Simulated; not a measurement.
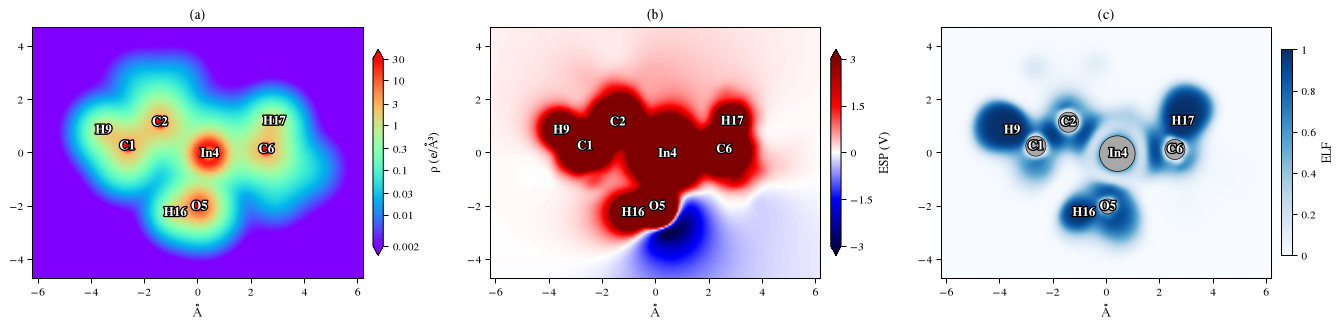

Figure 1: C6H15InO (SMILES C[CH](C)[In]([OH])[CH](C)C). (a) electron density; (b) electrostatic potential; (c) ELF on the plane of atoms O5, In4 and C6. Grey discs cover the atomic cores in the ELF map.

Geometry: PBE0-D4/def2-TZVP; core potentials replace the inner electrons of In.

Level of theory: RKS PBE0-D4/def2-TZVPP.

```xyz
23

C     0.9966    1.6326   -2.4617
C     1.4762    0.9798   -1.1749
C     2.1061    1.9941   -0.2288
In   -0.1406   -0.1168   -0.2078
O    -1.8897    0.0654   -1.1959
C    -0.6056   -1.3796    1.4940
C    -0.9637   -2.7767    1.0032
C    -1.7508   -0.7614    2.2848
H     1.8191    2.1577   -2.9644
H     0.5919    0.9064   -3.1714
H     0.2157    2.3755   -2.2712
H     2.2283    0.2218   -1.4205
H     1.3899    2.7619    0.0805
H     2.5024    1.5298    0.6781
H     2.9376    2.5185   -0.7173
H    -1.8403    0.5928   -1.9954
H     0.2847   -1.4370    2.1269
H    -0.1330   -3.2676    0.4879
H    -1.2465   -3.4198    1.8470
H    -1.8144   -2.7536    0.3164
H    -1.4870    0.2088    2.7153
H    -2.6352   -0.6158    1.6588
H    -2.0419   -1.4169    3.1163
```

What do the fields say about this system?

Answer. Atoms in the plane: C, In, O and H. C–C (1.52 Å): the density is about 1.7 e/Å³ at the midpoint; the ELF peaks at about 0.95 between the atoms (localised, covalent bonding). In–O (2.02 Å): ρ is about 0.72 e/Å³ halfway; the ELF peaks at about 0.85 in the valence shell of O, 0.6 Å from its nucleus, and drops to about 0.15 between the two atoms. C–In (2.17 Å): ρ at the midpoint is about 0.68 e/Å³; the ELF peaks at about 0.90 in the valence shell of C, 0.7 Å from its nucleus, and drops to about 0.20 between the two atoms. O–H (0.96 Å): ρ at the midpoint is about 3.7 e/Å³; the ELF climbs to about 1 towards the hydrogen, as it does in any bond to H: a covalent bond by its length. C–H (1.10 Å): the density is about 1.9 e/Å³ at the midpoint; the ELF climbs to about 1 towards the hydrogen: a covalent bond by its length. The ELF also peaks beside O5, away from the bonds: lone-pair regions. Outside the dense part of the molecule the potential is most negative (−3.2 V) near O5.

The PBE0-D4/def2-TZVPP single point behind this (23 atoms in its input) took 7 s of wall time on one NVIDIA H100 GPU, with 4 threads of AMD EPYC 7R13. Command: `dft run in.yaml --threads 4 --pin off --events-out ev --progress --plain --max-ram 66560MiB --backend cuda --devices 0, --max-vram 37GiB`. The host and GPU were shared, so the time is rough. The program was a development build.
